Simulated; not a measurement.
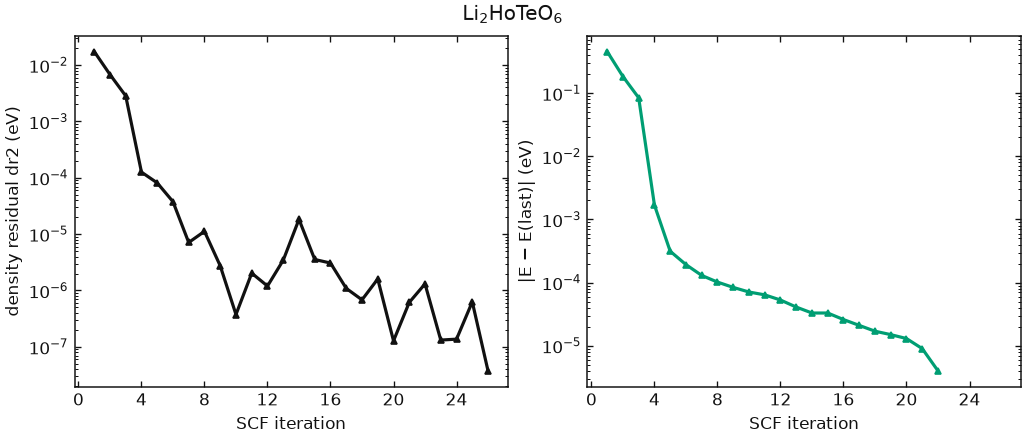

The plot shows the SCF iterations of a calculation: density residual dr2, distance of the Harris–Foulkes energy from its last value. The run starts from the density of an earlier run. Energy differences below 3 × 10⁻⁶ eV aren't drawn. dr2 is the charge part; the magnetisation has a residual of its own.

Li2HoTeO6 (R3, 10 atoms in the cell); DFT, PAW plane waves, PBE+U; cutoff 420 eV, 4×4×4 k-mesh, Methfessel–Paxton smearing of 0.0368 eV, collinear spins, U = 6.34 eV on Ho f.

Did the calculation converge?

Answer. Converged, in 26 iterations. The residual falls unevenly and jumps up by a factor of two or more 7 times on the way down. The program keeps the magnetisation out of the quasi-Newton mixer until iteration 10 and then restarts the mixer with it. The state reached needn't be the lowest one.

Read the residual at the first and at the last step drawn.

Answer. It starts near 0.02 and ends near 4 × 10⁻⁸ eV.

Run time: the run behind this (10 atoms in its input) needed 2.4 min (wall time) on 2 threads (processor not recorded). The program was a development build.
